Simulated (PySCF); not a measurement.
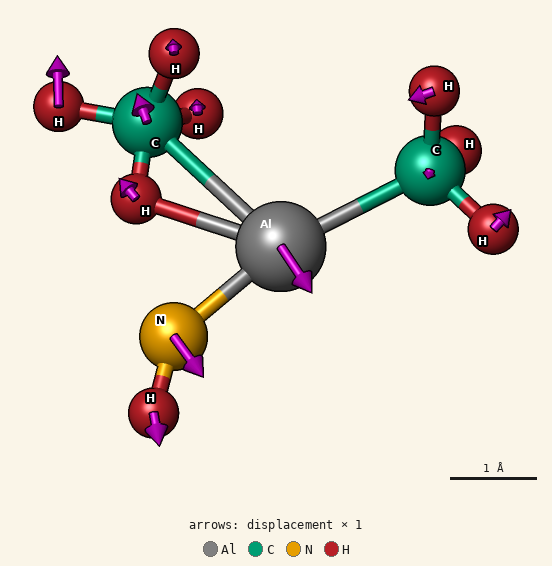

This is a relaxation of C$_{2}$H$_{8}$AlN (started from a transition state, displaced along its imaginary mode). The starting structure is drawn; purple arrows show the displacements, at their true length. The two geometries are superimposed by the best rigid fit.

Style: ball-and-stick. Shown at a tilt.

All numbers below come from PySCF 2.14.0, RKS PBE0-D4/def2-TZVP, density fitting. 

### What did the optimiser do to the structure, and how much energy did it gain?

After 34 geometry steps the energy has fallen by 81.5 kJ/mol. The Al atom moves most after the best rigid fit: 0.73 Å. Largest moves by element: Al 0.73 Å, N 0.67 Å, H 0.66 Å, C 0.41 Å. Some distances before and after: Al–C 2.327 → 3.429 Å, Al–H 1.879 → 2.832 Å, C–H 0.965 → 1.093 Å, Al–N 1.658 → 1.623 Å. Bonds break, among them: Al–C (2.33 → 3.43 Å), Al–H (1.88 → 2.83 Å). Among the angles between lasting bonds that change: Al–N–H 143.7° → 159.7°, H–C–H 96.7° → 108.9°, H–C–H 119.6° → 110.2°. The run took 12 min on 4 threads of Intel Xeon @ 2.50GHz, on a shared host.
